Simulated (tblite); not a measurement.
## Run report: C5H16GaNO, geometry relaxation (part 1 of 2)

C5H16GaNO, computed with GFN2-xTB geometry optimisation, gas phase (tblite 0.8.0).

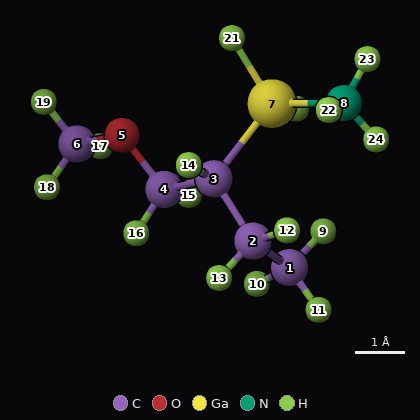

Fig. 1: The starting structure (ball-and-stick view, seen at a tilt; atoms are numbered from 1 in the order of the input). Sticks mark near contacts. Bond lengths as drawn: C–C 1.52 to 1.56 Å, C–Ga 2.02 Å, C–H 1.10 to 1.12 Å, C–O 1.41 to 1.43 Å, Ga–H 1.60 to 1.61 Å, Ga–N 1.91 Å and H–N 1.04 to 1.05 Å.

**Input**
```
{"job": {"xc": "GFN2-xTB", "basis": "xTB", "kind": "relax"}, "charge": 0, "multiplicity": 1}
C     -1.333100     1.475400    -1.269400
C     -0.843100     1.535000     0.166700
C      0.104300     0.361500     0.568400
C      1.364100     0.316800    -0.303900
O      2.288900    -0.583900     0.299600
C      3.439800    -0.657600    -0.515500
Ga    -0.854500    -1.420800     0.575500
N     -2.588700    -1.222400     1.349400
H     -1.863800     0.520700    -1.471900
H     -0.505300     1.597600    -1.978400
H     -2.059100     2.309600    -1.438700
H     -1.718900     1.530200     0.860800
H     -0.308800     2.494300     0.341300
H      0.407800     0.531400     1.617600
H      1.089100    -0.021300    -1.318900
H      1.800200     1.333700    -0.338800
H      3.208000    -1.060700    -1.517600
H      3.939800     0.329700    -0.600900
H      4.164900    -1.347500    -0.027300
H     -0.985300    -1.968200    -0.922800
H     -0.003600    -2.464500     1.457400
H     -2.533800    -0.672900     2.231200
H     -2.991200    -2.159500     1.569100
H     -3.229500    -0.736600     0.674600
```

The first line tells a small driver script what to run in tblite; the rest is the geometry in Å.

Run as:
```bash
OMP_NUM_THREADS=1 python <driver script> task.json out
```

**Output**
```
step      E/eV     max force
  0    -734.63604    3.213
  1    -734.90008    2.334
  2    -735.07820    1.235
  3    -735.15287    0.673
  4    -735.20970    0.544
  5    -735.24418    0.477
  6    -735.26990    0.315
  7    -735.28737    0.327
  8    -735.30276    0.263
  9    -735.31528    0.224
 10    -735.32860    0.277
 11    -735.34264    0.318
 12    -735.35512    0.307
 13    -735.36596    0.248
 14    -735.37738    0.248
 15    -735.38946    0.248
 16    -735.40138    0.237
 17    -735.41254    0.234
 18    -735.42288    0.253
 19    -735.43352    0.280
 20    -735.44583    0.303
 21    -735.46123    0.322
 22    -735.48258    0.410
 23    -735.51120    0.459
 24    -735.54287    0.411
 25    -735.56833    0.359
 26    -735.58286    0.233
 27    -735.58947    0.544
 28    -735.60238    0.256
 29    -735.61395    0.198
 30    -735.62554    0.245
 31    -735.63281    0.257
 32    -735.64255    0.267
 33    -735.65339    0.257
 34    -735.66267    0.208
 35    -735.67068    0.175
 36    -735.67939    0.231
 37    -735.68786    0.237
 38    -735.69407    0.192
 39    -735.69891    0.157
 40    -735.70392    0.152
 41    -735.70896    0.154
 42    -735.71322    0.132
 43    -735.71604    0.098
 44    -735.71787    0.096
 45    -735.71944    0.109
 46    -735.72117    0.111
 47    -735.72297    0.102
 48    -735.72455    0.088
 49    -735.72589    0.081
 50    -735.72721    0.083
 51    -735.72875    0.088
 52    -735.73058    0.110
 53    -735.73254    0.112
 54    -735.73437    0.088
 55    -735.73590    0.082
 56    -735.73726    0.086
 57    -735.73871    0.115
 58    -735.74030    0.110
 59    -735.74243    0.078
 60    -735.74359    0.073
 61    -735.74485    0.088
 62    -735.74620    0.099
 63    -735.74786    0.102
 64    -735.74964    0.100
 65    -735.75142    0.093
 66    -735.75305    0.087
 67    -735.75456    0.095
 68    -735.75569    0.076
 69    -735.75649    0.081
 70    -735.75719    0.066
 71    -735.75818    0.068
 72    -735.75889    0.079
 73    -735.75997    0.095
 74    -735.76072    0.075
 75    -735.76142    0.065
 76    -735.76215    0.069
 77    -735.76303    0.087
 78    -735.76397    0.088
 79    -735.76486    0.057
 80    -735.76558    0.062
 81    -735.76611    0.046
 82    -735.76651    0.043
 83    -735.76689    0.044
 84    -735.76732    0.055
 85    -735.76788    0.059
 86    -735.76851    0.073
 87    -735.76929    0.075
 88    -735.77024    0.065
 89    -735.77136    0.088
 90    -735.77242    0.084
 91    -735.77329    0.084
 92    -735.77389    0.084
 93    -735.77477    0.063
 94    -735.77571    0.059
 95    -735.77631    0.048
 96    -735.77687    0.057
 97    -735.77734    0.039
 98    -735.77734    0.039
 99    -735.77755    0.035
100    -735.77796    0.028
101    -735.77809    0.031
102    -735.77848    0.032
103    -735.77873    0.035
104    -735.77908    0.052
105    -735.77947    0.062
106    -735.77995    0.049
107    -735.78038    0.041
108    -735.78080    0.041
109    -735.78122    0.057
110    -735.78163    0.055
111    -735.78196    0.035
112    -735.78224    0.032
113    -735.78255    0.051
114    -735.78296    0.065
115    -735.78341    0.057
116    -735.78378    0.032
117    -735.78407    0.034
118    -735.78436    0.049
119    -735.78469    0.054
120    -735.78504    0.043
121    -735.78539    0.032
122    -735.78571    0.040
123    -735.78600    0.040
124    -735.78623    0.039
125    -735.78639    0.032
126    -735.78655    0.029
127    -735.78670    0.037
128    -735.78684    0.032
129    -735.78695    0.022
130    -735.78703    0.021
131    -735.78713    0.026
132    -735.78726    0.033
133    -735.78740    0.029
134    -735.78756    0.037
135    -735.78772    0.039
136    -735.78789    0.030
137    -735.78805    0.027
138    -735.78817    0.019
139    -735.78826    0.023
140    -735.78833    0.021
141    -735.78840    0.020
142    -735.78847    0.019
143    -735.78855    0.026
144    -735.78865    0.032
145    -735.78876    0.028
146    -735.78889    0.025
147    -735.78901    0.026
148    -735.78912    0.031
149    -735.78923    0.032
150    -735.78934    0.023
151    -735.78942    0.019
152    -735.78949    0.020
153    -735.78955    0.024
154    -735.78961    0.020
155    -735.78968    0.014
156    -735.78974    0.018
157    -735.78981    0.024
158    -735.78991    0.034
159    -735.79006    0.040
160    -735.79025    0.037
161    -735.79044    0.026
162    -735.79061    0.025
163    -735.79079    0.028
164    -735.79103    0.037
165    -735.79133    0.037
166    -735.79160    0.031
167    -735.79183    0.032
168    -735.79208    0.046
169    -735.79239    0.064
170    -735.79270    0.078
171    -735.79292    0.075
172    -735.79336    0.044
173    -735.79366    0.028
174    -735.79407    0.041
175    -735.79440    0.047
176    -735.79477    0.041
177    -735.79508    0.038
178    -735.79530    0.033
179    -735.79551    0.035
180    -735.79571    0.032
181    -735.79595    0.035
182    -735.79622    0.039
183    -735.79647    0.033
184    -735.79671    0.031
185    -735.79692    0.030
186    -735.79709    0.031
187    -735.79730    0.028
188    -735.79749    0.030
189    -735.79766    0.026
190    -735.79780    0.024
191    -735.79798    0.034
192    -735.79815    0.041
193    -735.79829    0.035
194    -735.79839    0.021
195    -735.79847    0.017
196    -735.79855    0.025
197    -735.79863    0.028
198    -735.79873    0.027
199    -735.79884    0.023
200    -735.79894    0.022
201    -735.79904    0.021
202    -735.79915    0.023
203    -735.79927    0.026
204    -735.79938    0.023
205    -735.79948    0.018
206    -735.79956    0.022
207    -735.79964    0.019
208    -735.79971    0.017
209    -735.79977    0.014
210    -735.79982    0.013
211    -735.79986    0.012
212    -735.79989    0.012
213    -735.79993    0.013
214    -735.79998    0.012
215    -735.80002    0.017
216    -735.80009    0.022
217    -735.80017    0.022
218    -735.80025    0.017
219    -735.80032    0.015
220    -735.80036    0.017
221    -735.80041    0.014
222    -735.80046    0.014
223    -735.80052    0.013
224    -735.80058    0.015
225    -735.80063    0.016
226    -735.80068    0.016
227    -735.80073    0.016
228    -735.80080    0.019
229    -735.80087    0.017
230    -735.80093    0.014
231    -735.80097    0.012
232    -735.80100    0.010
233    -735.80103    0.011
234    -735.80106    0.012
235    -735.80108    0.010
236    -735.80110    0.009
237    -735.80112    0.011
238    -735.80114    0.015
239    -735.80116    0.014
240    -735.80118    0.009
241    -735.80119    0.007
242    -735.80120    0.006
243    -735.80121    0.008
244    -735.80122    0.007
245    -735.80123    0.007
246    -735.80124    0.007
247    -735.80125    0.009
248    -735.80126    0.009
249    -735.80127    0.007
250    -735.80128    0.007
251    -735.80129    0.006
252    -735.80130    0.009
253    -735.80131    0.009
254    -735.80131    0.006
255    -735.80132    0.005
256    -735.80132    0.004
257    -735.80133    0.005
258    -735.80133    0.004
259    -735.80133    0.004
```

**Trajectory as extended XYZ (Å, eV, eV/Å), 12 frames, from step=0 to step=259**
```
24
Properties=species:S:1:pos:R:3:forces:R:3 step=0 energy=-734.63604
C    -1.3331    1.4754   -1.2694   -0.6630   0.3550  -0.2480
C    -0.8431    1.5350    0.1667    0.5880   0.1530   0.6720
C     0.1043    0.3615    0.5684   -0.9870   0.1680  -0.0480
C     1.3641    0.3168   -0.3039   -0.3970   0.1530   0.8130
O     2.2889   -0.5839    0.2996   -0.1130   0.3850  -0.9420
C     3.4398   -0.6576   -0.5155    0.6240  -0.5300   0.5080
Ga   -0.8545   -1.4208    0.5755    2.9110  -0.7560  -1.1310
N    -2.5887   -1.2224    1.3494   -1.8750   0.0850   0.5310
H    -1.8638    0.5207   -1.4719    0.4130   0.3870   0.0930
H    -0.5053    1.5976   -1.9784   -0.3120  -0.1320   0.2460
H    -2.0591    2.3096   -1.4387    0.5130  -0.5990   0.0180
H    -1.7189    1.5302    0.8608    0.3800   0.0210  -0.3190
H    -0.3088    2.4943    0.3413   -0.2860  -0.2770  -0.1820
H     0.4078    0.5314    1.6176    0.2540   0.2930  -0.1970
H     1.0891   -0.0213   -1.3189    0.2190   0.0550   0.1360
H     1.8002    1.3337   -0.3388    0.1470  -0.1350  -0.2220
H     3.2080   -1.0607   -1.5176    0.0130   0.2320   0.2390
H     3.9398    0.3297   -0.6009   -0.3050  -0.2820  -0.0880
H     4.1649   -1.3475   -0.0273   -0.5440   0.3440  -0.2000
H    -0.9853   -1.9682   -0.9228   -0.3570  -0.0820   0.3960
H    -0.0036   -2.4645    1.4574   -0.6740   0.1650  -0.1470
H    -2.5338   -0.6729    2.2312   -0.1920  -0.3590  -0.5730
H    -2.9912   -2.1595    1.5691    0.1610   0.7630  -0.1150
H    -3.2295   -0.7366    0.6746    0.4800  -0.4060   0.7570
24
Properties=species:S:1:pos:R:3:forces:R:3 step=23 energy=-735.51120
C    -1.4004    1.4779   -1.2265   -0.1000   0.0240  -0.2030
C    -0.8606    1.6564    0.1801   -0.0440   0.0490   0.0440
C     0.0854    0.5211    0.5655    0.1240   0.0650  -0.1000
C     1.2938    0.4892   -0.3629    0.2960  -0.3360   0.1020
O     1.9500   -0.7341   -0.0237    0.2320  -0.0870   0.2050
C     3.2860   -0.8328   -0.4940   -0.0510   0.0300   0.0480
Ga   -0.3754   -1.4598    0.5014   -0.0470   0.0720  -0.1140
N    -2.4667   -1.2739    1.3032   -0.2980   0.0070   0.0880
H    -1.7764    0.4641   -1.3553   -0.0270  -0.1400   0.0300
H    -0.6125    1.6367   -1.9514    0.0930   0.0250  -0.1440
H    -2.1978    2.1766   -1.4651   -0.0960   0.0900   0.1400
H    -1.6907    1.6946    0.8840   -0.1720  -0.0570   0.1690
H    -0.3450    2.6206    0.2563    0.0580   0.0190  -0.0550
H     0.5059    0.7445    1.5608   -0.0980   0.0720   0.0250
H     1.0328    0.4127   -1.4249   -0.0980   0.3280   0.0300
H     1.9647    1.3472   -0.1867    0.0390  -0.0980  -0.1740
H     3.3241   -1.1393   -1.5560   -0.0320   0.0460   0.3420
H     3.7812    0.1479   -0.3918   -0.0620  -0.2340  -0.0230
H     3.8213   -1.5589    0.1374   -0.2990   0.1320  -0.2910
H    -0.8006   -2.1134   -0.8369    0.0130   0.0180  -0.1650
H    -0.0663   -2.5371    1.5488    0.2220  -0.0100   0.2010
H    -2.4710   -0.7715    2.1907    0.1060   0.0140  -0.0680
H    -2.9041   -2.1757    1.4840    0.1320  -0.0630  -0.0650
H    -3.0896   -0.7733    0.6704    0.1120   0.0350  -0.0220
24
Properties=species:S:1:pos:R:3:forces:R:3 step=47 energy=-735.72297
C    -1.5456    1.4661   -1.2394    0.0050  -0.0180  -0.0240
C    -0.9188    1.7352    0.1216    0.0410  -0.0080   0.0210
C     0.0934    0.6690    0.5472    0.0170  -0.0200   0.0300
C     1.3697    0.6034   -0.2944   -0.0110   0.0350  -0.0040
O     1.8415   -0.7152   -0.0088   -0.0250   0.0520   0.0520
C     3.1397   -1.0335   -0.4516   -0.0420  -0.0150  -0.0240
Ga   -0.2280   -1.3556    0.4906   -0.0390   0.0170  -0.0620
N    -2.3322   -1.3297    1.2184   -0.0110  -0.0020   0.0220
H    -1.8005    0.4086   -1.3234   -0.0200  -0.0490  -0.0060
H    -0.8558    1.7125   -2.0410    0.0550  -0.0130  -0.0400
H    -2.4432    2.0654   -1.3775   -0.0380   0.0010  -0.0100
H    -1.7099    1.7611    0.8800    0.0010  -0.0140  -0.0030
H    -0.4541    2.7276    0.1158    0.0460   0.0240  -0.0140
H     0.4273    0.9469    1.5611   -0.0190  -0.0030   0.0400
H     1.1647    0.7041   -1.3667   -0.0120   0.0110  -0.0140
H     2.1344    1.3433   -0.0142    0.0270  -0.0140   0.0030
H     3.1691   -1.1712   -1.5367    0.0270   0.0770  -0.0620
H     3.8480   -0.2508   -0.1568   -0.0180  -0.0120  -0.0140
H     3.4103   -1.9702    0.0318    0.0160  -0.0400   0.0070
H    -0.5933   -2.0854   -0.8344    0.0380   0.0440   0.0370
H     0.2660   -2.2782    1.6227   -0.0460  -0.0360   0.0360
H    -2.3243   -0.8834    2.1322   -0.0300  -0.0060   0.0200
H    -2.7278   -2.2602    1.3223    0.0170  -0.0050  -0.0010
H    -2.9424   -0.7901    0.6085    0.0210  -0.0060   0.0080
24
Properties=species:S:1:pos:R:3:forces:R:3 step=70 energy=-735.75719
C    -1.4985    1.3797   -1.2648    0.0120   0.0020   0.0080
C    -0.8926    1.7524    0.0834    0.0060   0.0020   0.0270
C     0.1039    0.7185    0.6141    0.0050  -0.0200   0.0050
C     1.3948    0.6345   -0.2003   -0.0030   0.0160  -0.0080
O     1.8414   -0.6982    0.0478    0.0350   0.0300   0.0220
C     3.0857   -1.0242   -0.5227    0.0230   0.0010  -0.0120
Ga   -0.2335   -1.3053    0.5548    0.0210  -0.0100   0.0200
N    -2.3516   -1.3345    1.2466   -0.0070  -0.0100   0.0050
H    -1.7579    0.3183   -1.2731    0.0080   0.0060   0.0030
H    -0.7932    1.5646   -2.0713   -0.0050  -0.0240  -0.0190
H    -2.3942    1.9691   -1.4565    0.0110  -0.0120  -0.0370
H    -1.6987    1.8461    0.8184   -0.0120  -0.0020   0.0250
H    -0.4104    2.7344    0.0073   -0.0100   0.0180  -0.0120
H     0.3931    1.0538    1.6234   -0.0050  -0.0390   0.0140
H     1.2045    0.7571   -1.2735    0.0030   0.0460  -0.0090
H     2.1739    1.3514    0.1012    0.0040  -0.0160   0.0110
H     3.0596   -0.9022   -1.6109    0.0120  -0.0370  -0.0300
H     3.8775   -0.3852   -0.1130   -0.0190   0.0090   0.0270
H     3.2914   -2.0636   -0.2717   -0.0190   0.0070  -0.0240
H    -0.5488   -1.9868   -0.8013   -0.0420  -0.0240  -0.0140
H     0.2097   -2.2936    1.6636   -0.0220   0.0610  -0.0130
H    -2.4193   -0.9578    2.1890    0.0030  -0.0060   0.0000
H    -2.6659   -2.3011    1.2693   -0.0120   0.0010   0.0050
H    -2.9827   -0.8077    0.6475    0.0110   0.0020   0.0040
```

Run time: the GFN2-xTB geometry optimisation behind this (24 atoms in its input) took 3.6 s on one thread of Arm Neoverse N1. The host was shared, so the time is rough.
